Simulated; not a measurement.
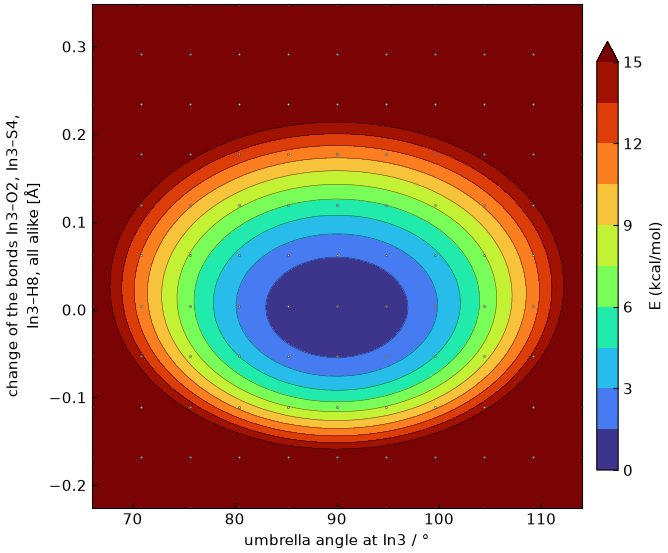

CH₅InOS, SMILES C[O][InH][SH]. First axis: umbrella angle at In3 (between each of its bonds and their common axis; 90 is planar). Second axis: change of the bonds In3–O2, In3–S4, In3–H8, all alike. Nothing is relaxed (all other coordinates rigid). The scan uses an 11 × 11 grid. Points are written as (first, second). All energies are given in kcal/mol relative to the relaxed molecule at the same level. The calculation used RKS PBE-D4/def2-SVP.

Drawn: filled contours, dots at the grid points, one colour for all values above the top of the scale. Between grid points the surface is interpolated.

Question: Where is the minimum, and how stiff is the well along each coordinate?

Answer: The interpolated minimum is at the first coordinate ≈ 90.0°, the second coordinate ≈ 0.000 Å. The curvatures there are about 8.8 eV/rad² and 40 eV/Å², with a cross term of about 0 eV/(rad·Å). Round the minimum the two coordinates are nearly uncoupled. (1 eV is 23.1 kcal/mol.)

The run behind this (9 atoms in its input) took 14 min of wall time on one thread of Arm Neoverse V1. Launch command: `dft run input.yaml --threads 1 --pin off --max-ram 2560MiB --backend cpu --events-out ev --progress --plain --runs-dir out`. The host was shared, and the program was a development build.
